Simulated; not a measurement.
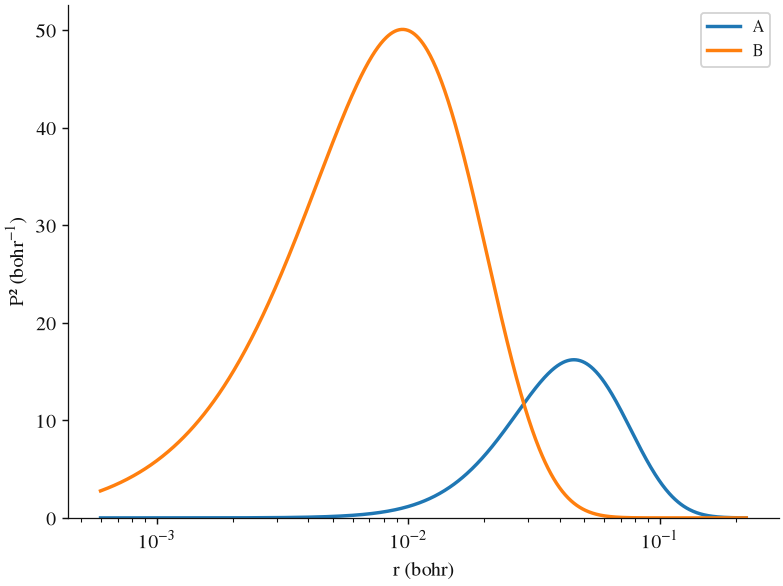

System: the Po⁷⁵⁺ ion, configuration [He] 2s2 2p5 (high spin). Level of theory: scalar-relativistic Kohn-Sham, LDA (Slater exchange, VWN5 correlation), spin-polarised, spherical densities, finite nucleus. Computed with the in-house radial solver.

```
Z 84
configuration [He] 2s2 2p5
relativity scalar-relativistic
functional lda,vwn5
spin polarised
nucleus finite rms 5.5628 fm
c 137.035999084
```

The plot shows the radial probability densities P² of 2p up and 1s up.

**Which curve belongs to which orbital?**

A is 2p up; B is 1s up. 1s up: outer maximum at 0.00948 bohr, ⟨r⟩ = 0.0155 bohr, 0 nodes, eigenvalue −100.9 keV; 2p up: outer maximum at 0.0455 bohr, ⟨r⟩ = 0.0582 bohr, 0 nodes, eigenvalue −21.61 keV.

Time and hardware: the run behind this took 0.07 s of wall time on one thread (processor not recorded).
